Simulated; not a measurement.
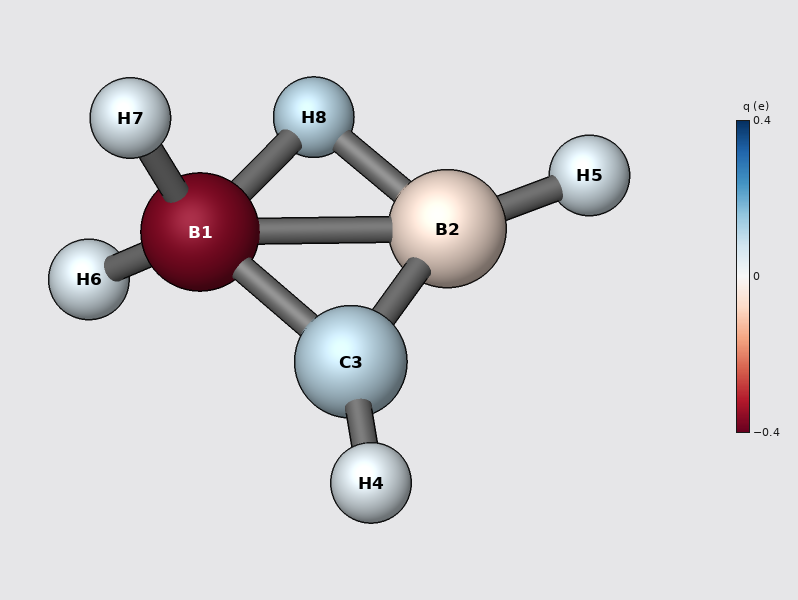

Atoms are coloured by their Mulliken charges. The species is neutral and a spin doublet. The geometry was computed by an optimisation with PBE-D4/def2-SVP. No frequency run is at hand to confirm it as a minimum. Properties computed with UKS PBE-D4/def2-SVP.

Which atom carries the highest charge (most positive or least negative)?

C3, H8 (0.10 e).

And the lowest?

B1 (−0.37 e).

List the Mulliken charges.

```tsv
atom	value (e)
B1	−0.37
B2	−0.05
C3	0.10
H4	0.05
H5	0.06
H6	0.05
H7	0.05
H8	0.10
```

Mulliken values depend strongly on the basis set and can even reverse the polarity of a bond.

The run behind this (8 atoms in its input) needed 20 s on 2 threads of Intel Xeon Platinum 8488C. The host was shared, so the time is rough. The program was a development build.
